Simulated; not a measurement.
## Geometry relaxation of TiSi (part 1 of 2)

System: TiSi (2 atoms in the cell).
Method: DFT, PBE, plane waves, PAW, no spin polarisation.

The structure was built on a prototype by a generator; it need not be a known phase.

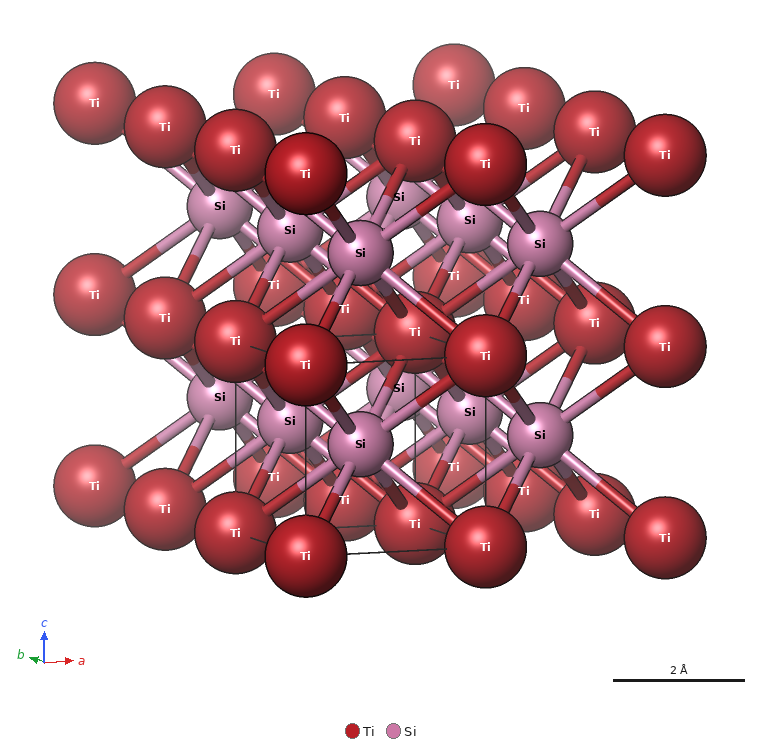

**Figure 1.** The input geometry (ball-and-stick view of the cell of the calculation, repeated 2 × 3 × 2, seen slightly off an axis). An atom can appear more than once, as a periodic image. Near neighbours in the periodic cell (some may lie outside the picture): Ti has 8 Si at 2.55 Å; Si has 8 Ti at 2.55 Å.

Input
```yaml
crystal:
  lattice:
    - [2.9490149925, 0.0, 0.0]
    - [0.0, 2.9490149925, 0.0]
    - [0.0, 0.0, 2.9490149925]
  atoms:
    - { symbol: Ti, position: [0.0, 0.0, 0.0] }
    - { symbol: Si, position: [0.5, 0.5, 0.5] }
kpoints:
  mp_grid: { grid: [14, 14, 14] }
scf:
  occupations: { method: fermi_dirac, width: 0.05 }
  eigensolver: { kind: davidson }
hamiltonian:
  xc: pbe
  pseudopotentials: { kind: paw }
output:
  forces: true
  stress: true
  write_density: true
  write_potential: true
  elf: true
  volumetric_format: npy
relax:
  f_tol: 0.005
  max_steps: 40
  cell: {}
```

Machine: 1 thread of Arm Neoverse V2, 112 GiB of memory available, shared host.

Launch command:
```bash
dft run input.yaml --threads 1 --pin off --max-ram 2048MiB --backend cpu --events-out ev --progress --plain --runs-dir out
```

The program's output
```
Engine: dft, aarch64-unknown-linux-gnu
Pseudopotentials: kind: paw
Pseudopotential: Ti, paw, valence charge 12, recommended cutoff 420 eV (normal), Ti.paw
Pseudopotential: Si, paw, valence charge 4, recommended cutoff 420 eV (normal), Si.paw
Functional definition: PBE
  parameter kappa = 0.804
  parameter beta = 0.06672455060314922
  exchange = pbe_x(kappa = kappa, mu = beta*pi^2/3)
  correlation = pbe_c(beta = beta)
Crystal: 2 atoms, lattice volume = 25.647 Å³
Basis set: ecut = 420 eV, 485 PW (Γ), exchange–correlation on 40×40×40 points (8 copies of the dense FFT grid, shifted against one another)
Bands: 12, of which v1, the nominal top of the filled ones, is band 8 counted from 1 (7 counted from 0)
Symmetry: 48 space group operations
Space group: Pm-3m (ITA 221), of the structure as read, at distance tolerance 2.9e-5 Å
k-points: 120 of 2744
Non-local potential: Ti, projectors of the file, l = 0: 3, l = 1: 2, l = 2: 3, l = 3: 1
Non-local potential: Si, projectors of the file, l = 0: 2, l = 1: 2, l = 2: 2
PAW form: soft (Blöchl's): semilocal exchange-correlation on the pseudo side does not see the compensation charge
PAW one-centre angular grid: Ti, 590 points (default); XC on 64 Gauss nodes
PAW one-centre angular grid: Si, 110 points (default); XC on 64 Gauss nodes
Initial density: superposition of atomic densities (neutral atoms: chi_scale 0, normalization atom), corrected by the library's trained network
Initial wavefunctions: pseudopotential atomic-orbital guess
Functional: x = pbe(κ = 0.804, μ = 0.2195149727645171), c = pbe(β = 0.06672455060314922)
SCF iter   1: F=—  HF=-3135.697096 eV  |F-HF|=—  |Δ(HF+E_count)|=         —  Δρ=1.22e-2  dr2=6.14e-2  ethr=1.77e-3  ⟨swp⟩=5.3  Hψ=5975  notcnv=0
preconditioner: auto → none  [metal: Δε(μ)=0.021 eV  Ē_g=6.674 eV  σ=0.050 eV  W_gap=0.10  n_scr=6 (ndim 8)  ℏωp=20.7 eV  f_vac=0.000  D(μ)=2.57/eV (n_scr^D=26)  sad-step TF]
SCF iter   2: F=—  HF=-3135.690336 eV  |F-HF|=—  |Δ(HF+E_count)|=   6.76e-3  Δρ=8.77e-3  dr2=3.28e-2  ethr=3.84e-4  ⟨swp⟩=2.1  Hψ=2892  notcnv=0  defer=8
iter 3 solved again at ethr=1.54e-6 eV; its pass at ethr=2.05e-4 eV (dr2=2.47e-4 eV) is discarded
SCF iter   3: F=—  HF=-3135.684088 eV  |F-HF|=—  |Δ(HF+E_count)|=   6.25e-3  Δρ=8.01e-4  dr2=2.46e-4  ethr=1.54e-6  ⟨swp⟩=3.7  Hψ=6613  notcnv=0  defer=2
SCF iter   4: F=—  HF=-3135.684067 eV  |F-HF|=—  |Δ(HF+E_count)|=   2.09e-5  Δρ=1.50e-4  dr2=5.64e-6  ethr=1.54e-6  ⟨swp⟩=3.0  Hψ=2737  notcnv=0  defer=2
iter 5 did not close the SCF: its close was put off for the readings that it lacked (scf_convergence_deferred on its scf_iter line)
SCF iter   5: F=-3135.684158 eV  HF=-3135.684158 eV  |F-HF|=2.83e-9  |Δ(HF+E_count)|=   9.13e-5  Δρ=9.73e-6  dr2=1.69e-8  ethr=3.52e-8  ⟨swp⟩=4.2  Hψ=3377  notcnv=0  defer=1
SCF iter   6: F=-3135.684158 eV  HF=-3135.684158 eV  |F-HF|=1.91e-9  |Δ(HF+E_count)|=   1.95e-8  Δρ=3.85e-6  dr2=2.29e-9  ethr=1.06e-10  ⟨swp⟩=4.0  Hψ=3888  notcnv=0
the search or the solves at the SCF's close seem to have found levels that the self-consistency loop had missed (the run counts 1). By its estimate they hold under 1e-12 electrons; where the run keeps them, the occupations were computed again with them
SCF 1 converged in 6 iterations: F = -3135.684158 eV  dr2 = 2.29e-9
  Residual-converged pass: ⟨swp⟩=5.1  Hψ=4951  notcnv=0  max |occ|·‖R‖ = 9.7e-9 eV (tolerance 1.0e-8 eV)  dr2=2.20e-9  dr2_onsite=4.98e-10  max |Δocc| = 1.6e-8
  greatest PAW one-centre occupation: 0.999 electrons in one spin orbital (limit 2), on the Ti atom at site 0 (counted from 0), in its partial waves of l = 0
relax step   1: F+E_penalty+E_count = -3135.68415804 eV  Δ(F+E_penalty+E_count) = +0.000e0 eV  max|allowed force component| = 2.013e-31 eV/Å  Δτ_max = 0.0000 Å  P = +27.902 GPa  Ω = 25.647 Å³  (6 SCF iters, dr2 threshold 1.00e-7 eV, accepted)
Crystal: 2 atoms, lattice volume = 29.332 Å³
Basis set: ecut = 420 eV, 587 PW (Γ), exchange–correlation on 40×40×40 points (8 copies of the dense FFT grid, shifted against one another)
Initial density: handed on by an earlier stage of this run
Initial wavefunctions: those handed on with the density
iter 1 solved again at ethr=4.30e-4 eV; its pass at ethr=1.00e-1 eV (dr2=6.88e-2 eV) is discarded
SCF iter   1: F=—  HF=-3136.027517 eV  |F-HF|=—  |Δ(HF+E_count)|=         —  Δρ=7.67e-3  dr2=2.71e-2  ethr=4.30e-4  ⟨swp⟩=5.1  Hψ=8328  notcnv=0
preconditioner: auto → none  [metal: Δε(μ)=0.020 eV  Ē_g=6.069 eV  σ=0.050 eV  W_gap=0.10  n_scr=6 (ndim 8)  ℏωp=19.4 eV  f_vac=0.000  D(μ)=2.96/eV (n_scr^D=32)]
SCF iter   2: F=—  HF=-3136.022114 eV  |F-HF|=—  |Δ(HF+E_count)|=   5.40e-3  Δρ=2.86e-3  dr2=3.56e-3  ethr=1.70e-4  ⟨swp⟩=2.8  Hψ=2983  notcnv=0  defer=4
iter 3 solved again at ethr=7.45e-7 eV; its pass at ethr=2.22e-5 eV (dr2=1.19e-4 eV) is discarded
SCF iter   3: F=—  HF=-3136.021784 eV  |F-HF|=—  |Δ(HF+E_count)|=   3.30e-4  Δρ=5.11e-4  dr2=1.20e-4  ethr=7.45e-7  ⟨swp⟩=2.5  Hψ=6186  notcnv=0
SCF iter   4: F=—  HF=-3136.022047 eV  |F-HF|=—  |Δ(HF+E_count)|=   2.63e-4  Δρ=1.05e-4  dr2=1.74e-6  ethr=7.45e-7  ⟨swp⟩=3.3  Hψ=2792  notcnv=0
SCF iter   5: F=—  HF=-3136.022048 eV  |F-HF|=—  |Δ(HF+E_count)|=   9.25e-7  Δρ=4.46e-5  dr2=9.38e-7  ethr=1.09e-8  ⟨swp⟩=3.8  Hψ=3136  notcnv=0
SCF iter   6: F=-3136.022048 eV  HF=-3136.022048 eV  |F-HF|=1.59e-7  |Δ(HF+E_count)|=   1.19e-7  Δρ=2.03e-5  dr2=1.96e-7  ethr=5.86e-9  ⟨swp⟩=2.0  Hψ=2458  notcnv=0
the search or the solves at the SCF's close seem to have found levels that the self-consistency loop had missed (the run counts 1). By its estimate they hold under 1e-12 electrons; where the run keeps them, the occupations were computed again with them
SCF 2 converged in 6 iterations: F = -3136.022048 eV  dr2 = 1.96e-7
  Residual-converged pass: ⟨swp⟩=6.5  Hψ=6064  notcnv=0  max |occ|·‖R‖ = 1.0e-8 eV (tolerance 1.0e-8 eV)  dr2=1.49e-7  dr2_onsite=1.24e-8  max |Δocc| = 2.0e-8
relax step   2: F+E_penalty+E_count = -3136.02204800 eV  Δ(F+E_penalty+E_count) = -3.379e-1 eV  max|allowed force component| = 2.239e-31 eV/Å  Δτ_max = 0.0000 Å  P = +3.780 GPa  Ω = 29.332 Å³  energy of the carried Pulay correction = -6.570e-4 eV  (6 SCF iters, dr2 threshold 2.00e-7 eV, accepted)
Crystal: 2 atoms, lattice volume = 30.007 Å³
iter 1 solved again at ethr=1.37e-5 eV; its pass at ethr=1.00e-1 eV (dr2=2.19e-3 eV) is discarded
SCF iter   1: F=—  HF=-3136.031021 eV  |F-HF|=—  |Δ(HF+E_count)|=         —  Δρ=9.57e-4  dr2=4.24e-4  ethr=1.37e-5  ⟨swp⟩=5.2  Hψ=8572  notcnv=0
preconditioner: auto → none  [metal: Δε(μ)=0.014 eV  Ē_g=5.917 eV  σ=0.050 eV  W_gap=0.07  n_scr=6 (ndim 8)  ℏωp=19.2 eV  f_vac=0.000  D(μ)=3.01/eV (n_scr^D=32)]
SCF iter   2: F=—  HF=-3136.030922 eV  |F-HF|=—  |Δ(HF+E_count)|=   9.90e-5  Δρ=3.73e-4  dr2=5.93e-5  ethr=2.65e-6  ⟨swp⟩=2.2  Hψ=2492  notcnv=0
iter 3 solved again at ethr=1.45e-8 eV; its pass at ethr=3.71e-7 eV (dr2=2.32e-6 eV) is discarded
SCF iter   3: F=—  HF=-3136.031219 eV  |F-HF|=—  |Δ(HF+E_count)|=   2.97e-4  Δρ=7.00e-5  dr2=2.38e-6  ethr=1.45e-8  ⟨swp⟩=2.6  Hψ=5634  notcnv=0
iter 4 did not close the SCF: its close was put off for the readings that it lacked (scf_convergence_deferred on its scf_iter line)
SCF iter   4: F=-3136.031218 eV  HF=-3136.031218 eV  |F-HF|=3.53e-10  |Δ(HF+E_count)|=   5.09e-7  Δρ=1.52e-5  dr2=3.03e-8  ethr=1.45e-8  ⟨swp⟩=3.1  Hψ=2723  notcnv=0
iter 5 did not close the SCF: its close was put off for the readings that it lacked (scf_convergence_deferred on its scf_iter line)
SCF iter   5: F=-3136.031218 eV  HF=-3136.031218 eV  |F-HF|=1.41e-8  |Δ(HF+E_count)|=   1.82e-8  Δρ=6.21e-6  dr2=1.89e-8  ethr=1.90e-10  ⟨swp⟩=4.7  Hψ=3475  notcnv=0
SCF iter   6: F=-3136.031218 eV  HF=-3136.031218 eV  |F-HF|=1.97e-9  |Δ(HF+E_count)|=   2.72e-9  Δρ=2.24e-6  dr2=2.40e-9  ethr=1.18e-10  ⟨swp⟩=2.2  Hψ=2486  notcnv=0
SCF 3 converged in 6 iterations: F = -3136.031218 eV  dr2 = 2.40e-9
  Residual-converged pass: ⟨swp⟩=5.9  Hψ=5316  notcnv=0  max |occ|·‖R‖ = 9.9e-9 eV (tolerance 1.0e-8 eV)  dr2=1.53e-9  dr2_onsite=1.22e-10  max |Δocc| = 1.4e-8
relax step   3: F+E_penalty+E_count = -3136.03121802 eV  Δ(F+E_penalty+E_count) = -9.170e-3 eV  max|allowed force component| = 2.465e-31 eV/Å  Δτ_max = 0.0000 Å  P = +0.689 GPa  Ω = 30.007 Å³  energy of the carried Pulay correction = -7.679e-4 eV  (6 SCF iters, dr2 threshold 2.00e-7 eV, accepted)
Crystal: 2 atoms, lattice volume = 30.161 Å³
Basis set: ecut = 420 eV, 619 PW (Γ), exchange–correlation on 40×40×40 points (8 copies of the dense FFT grid, shifted against one another)
iter 1 solved again at ethr=6.49e-7 eV; its pass at ethr=1.00e-1 eV (dr2=1.04e-4 eV) is discarded
SCF iter   1: F=—  HF=-3136.031237 eV  |F-HF|=—  |Δ(HF+E_count)|=         —  Δρ=2.19e-4  dr2=2.29e-5  ethr=6.49e-7  ⟨swp⟩=5.2  Hψ=8455  notcnv=0
preconditioner: auto → none  [metal: Δε(μ)=0.013 eV  Ē_g=5.888 eV  σ=0.050 eV  W_gap=0.06  n_scr=6 (ndim 8)  ℏωp=19.1 eV  f_vac=0.000  D(μ)=3.03/eV (n_scr^D=32)]
SCF iter   2: F=—  HF=-3136.031539 eV  |F-HF|=—  |Δ(HF+E_count)|=   3.03e-4  Δρ=8.74e-5  dr2=3.43e-6  ethr=1.43e-7  ⟨swp⟩=2.2  Hψ=2481  notcnv=0
iter 3 solved again at ethr=1.12e-9 eV; its pass at ethr=2.15e-8 eV (dr2=1.80e-7 eV) is discarded
iter 3 did not close the SCF: its close was put off for the readings that it lacked (scf_convergence_deferred on its scf_iter line)
SCF iter   3: F=-3136.031538 eV  HF=-3136.031539 eV  |F-HF|=1.73e-7  |Δ(HF+E_count)|=   4.86e-7  Δρ=1.89e-5  dr2=1.82e-7  ethr=1.12e-9  ⟨swp⟩=2.4  Hψ=5590  notcnv=0
iter 4 did not close the SCF: its close was put off for the readings that it lacked (scf_convergence_deferred on its scf_iter line)
SCF iter   4: F=-3136.031539 eV  HF=-3136.031539 eV  |F-HF|=3.21e-9  |Δ(HF+E_count)|=   3.81e-8  Δρ=3.83e-6  dr2=4.02e-9  ethr=1.12e-9  ⟨swp⟩=3.0  Hψ=2666  notcnv=0
iter 5 did not close the SCF: its close was put off for the readings that it lacked (scf_convergence_deferred on its scf_iter line)
SCF iter   5: F=-3136.031539 eV  HF=-3136.031539 eV  |F-HF|=1.10e-9  |Δ(HF+E_count)|=  5.77e-10  Δρ=1.64e-6  dr2=1.38e-9  ethr=2.51e-11  ⟨swp⟩=4.5  Hψ=3440  notcnv=0
SCF iter   6: F=-3136.031539 eV  HF=-3136.031539 eV  |F-HF|=2.30e-10  |Δ(HF+E_count)|=  2.05e-10  Δρ=7.48e-7  dr2=2.74e-10  ethr=8.61e-12  ⟨swp⟩=2.1  Hψ=2473  notcnv=0
SCF 4 converged in 6 iterations: F = -3136.031539 eV  dr2 = 2.74e-10
  Residual-converged pass: ⟨swp⟩=5.0  Hψ=4736  notcnv=0  max |occ|·‖R‖ = 9.9e-9 eV (tolerance 1.0e-8 eV)  dr2=2.21e-10  dr2_onsite=1.42e-11  max |Δocc| = 8.0e-10
relax step   4: F+E_penalty+E_count = -3136.03153863 eV  Δ(F+E_penalty+E_count) = -3.206e-4 eV  max|allowed force component| = 1.253e-31 eV/Å  Δτ_max = 0.0000 Å  P = +0.030 GPa  Ω = 30.161 Å³  energy of the carried Pulay correction = -7.930e-4 eV  (6 SCF iters, dr2 threshold 2.00e-7 eV, accepted)
Basis set: ecut = 420 eV, 619 PW (Γ), exchange–correlation on 48×48×48 points (8 copies of the dense FFT grid, shifted against one another)
Initial wavefunctions: pseudopotential atomic-orbital guess (no wavefunctions were taken with the density)
iter 1 solved again at ethr=1.06e-6 eV; its pass at ethr=1.00e-1 eV (dr2=1.69e-4 eV) is discarded
SCF iter   1: F=—  HF=-3136.033350 eV  |F-HF|=—  |Δ(HF+E_count)|=         —  Δρ=4.66e-4  dr2=2.03e-6  ethr=1.06e-6  ⟨swp⟩=8.9  Hψ=11921  notcnv=0
preconditioner: auto → none  [metal: Δε(μ)=0.013 eV  Ē_g=5.887 eV  σ=0.050 eV  W_gap=0.06  n_scr=6 (ndim 8)  ℏωp=19.1 eV  f_vac=0.000  D(μ)=3.03/eV (n_scr^D=32)]
SCF iter   2: F=—  HF=-3136.033458 eV  |F-HF|=—  |Δ(HF+E_count)|=   1.08e-4  Δρ=2.34e-4  dr2=6.20e-7  ethr=1.27e-8  ⟨swp⟩=3.7  Hψ=3083  notcnv=0
iter 3 solved again at ethr=1.11e-10 eV; its pass at ethr=3.88e-9 eV (dr2=1.77e-8 eV) is discarded
SCF iter   3: F=—  HF=-3136.033490 eV  |F-HF|=—  |Δ(HF+E_count)|=   3.16e-5  Δρ=1.20e-5  dr2=3.01e-8  ethr=1.11e-10  ⟨swp⟩=4.5  Hψ=6007  notcnv=0
eigensolver tolerance schedule calibrated: the retry pair's looser diagonalisation under-reported the residual by θ = 0.41 (0.27/decade); ethr = c·dr2/N_el runs at the constant in force after the calibration composes with the one it found (an armed cap, an earlier calibration), c = 1.4e-2
SCF iter   4: F=—  HF=-3136.033490 eV  |F-HF|=—  |Δ(HF+E_count)|=   2.91e-8  Δρ=3.01e-6  dr2=1.22e-9  ethr=2.66e-11  ⟨swp⟩=4.9  Hψ=3954  notcnv=0
iter 5 did not close the SCF: its close was put off for the readings that it lacked (scf_convergence_deferred on its scf_iter line)
SCF iter   5: F=-3136.033490 eV  HF=-3136.033490 eV  |F-HF|=2.73e-12  |Δ(HF+E_count)|=   3.04e-9  Δρ=1.87e-7  dr2=3.57e-12  ethr=1.08e-12  ⟨swp⟩=5.0  Hψ=3984  notcnv=0
SCF iter   6: F=-3136.033490 eV  HF=-3136.033490 eV  |F-HF|=4.55e-13  |Δ(HF+E_count)|=  4.55e-12  Δρ=2.48e-8  dr2=5.96e-14  ethr=1.00e-12  ⟨swp⟩=2.0  Hψ=2459  notcnv=0
the search or the solves at the SCF's close seem to have found levels that the self-consistency loop had missed (the run counts 1). By its estimate they hold under 1e-12 electrons; where the run keeps them, the occupations were computed again with them
SCF 5 converged in 6 iterations: F = -3136.033490 eV  dr2 = 5.96e-14
  Residual-converged pass: ⟨swp⟩=4.0  Hψ=3838  notcnv=0  max |occ|·‖R‖ = 1.0e-8 eV (tolerance 1.0e-8 eV)  dr2=6.05e-14  dr2_onsite=7.52e-15  max |Δocc| = 1.1e-10
relax step   5: F+E_penalty+E_count = -3136.03348956 eV  Δ(F+E_penalty+E_count) = -1.951e-3 eV  max|allowed force component| = 6.574e-32 eV/Å  Δτ_max = 0.0000 Å  P = +0.178 GPa  Ω = 30.161 Å³  stress off target by 1.78e-1 GPa  SCF on the basis re-selected at this cell (its energy is not comparable with the rows above)  (6 SCF iters)
basis re-selected at this cell: Δ(F+E_penalty+E_count) = -1.951e-3 eV, ΔP = +0.148 GPa vs the last step (what re-selecting the basis moved, of the pressure what is left beyond the Pulay correction that the steps carried, after the strain that the cell walked since its last selection, with what the two solves' SCF thresholds leave and, on support functions, any second-order correction that the steps lacked; it is no measure of the basis error at this ecutwfc). The dense FFT grid was sized anew with the basis: this SCF ran on 24×24×24 points, the steps before it on 20×20×20, so part of this shift can come from that change (see relax.cell in the input reference). This SCF's stress stands 1.78e-1 GPa from its target on what of the cell is left free (relax.cell.stress_tol is 5.00e-2 GPa) and its largest allowed force component is 6.57e-32 eV/Å (relax.f_tol is 5.00e-3 eV/Å): not within both, so this SCF does not close the relaxation
Crystal: 2 atoms, lattice volume = 30.203 Å³
iter 1 solved again at ethr=1.07e-6 eV; its pass at ethr=1.00e-1 eV (dr2=1.72e-4 eV) is discarded
```

Timing: the run behind this (2 atoms in its input) took 16 s (wall time) on one thread of Arm Neoverse V2. The machine was shared, and the program was a development build.
